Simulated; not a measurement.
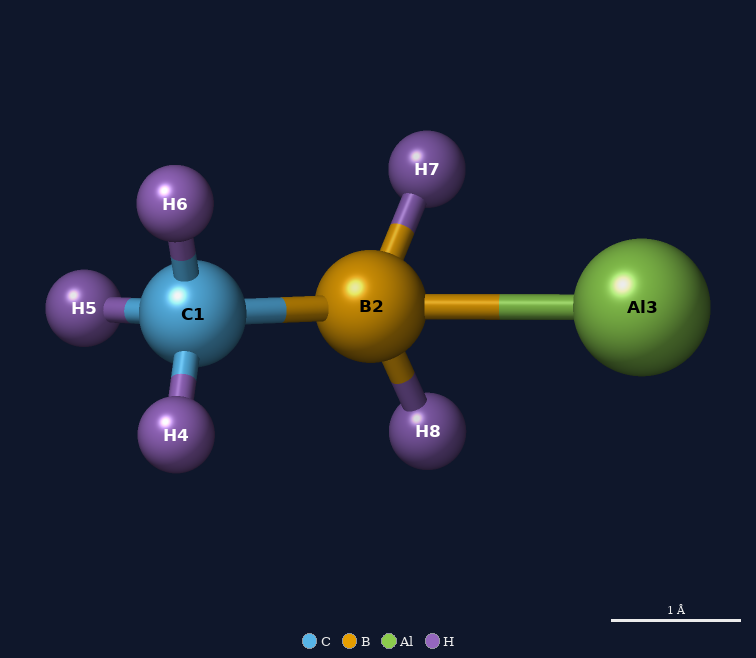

Orthographic view with a scale bar. State: neutral, doublet. The computed structure is the end point of a PBE-D4/def2-SVP optimisation. No frequency run is at hand to confirm it as a minimum.

Give an XYZ file in the frame of the picture: x to the right, y up, z towards the viewer, origin at the mean of the atomic positions.

```xyz
8
CH5AlB
C   -0.93  -0.03   0.44
B    0.46   0.02  -0.32
Al   2.56   0.01  -0.14
H   -1.05  -0.97   1.02
H   -1.77   0.01  -0.29
H   -1.06   0.82   1.13
H    0.89   1.09  -0.84
H    0.90  -0.95  -0.99
```

Timing: the calculation behind this (8 atoms in its input) took 9.5 s of wall time on 2 threads of AMD EPYC 9R45. The host was shared, so the time is rough. The program was a development build.
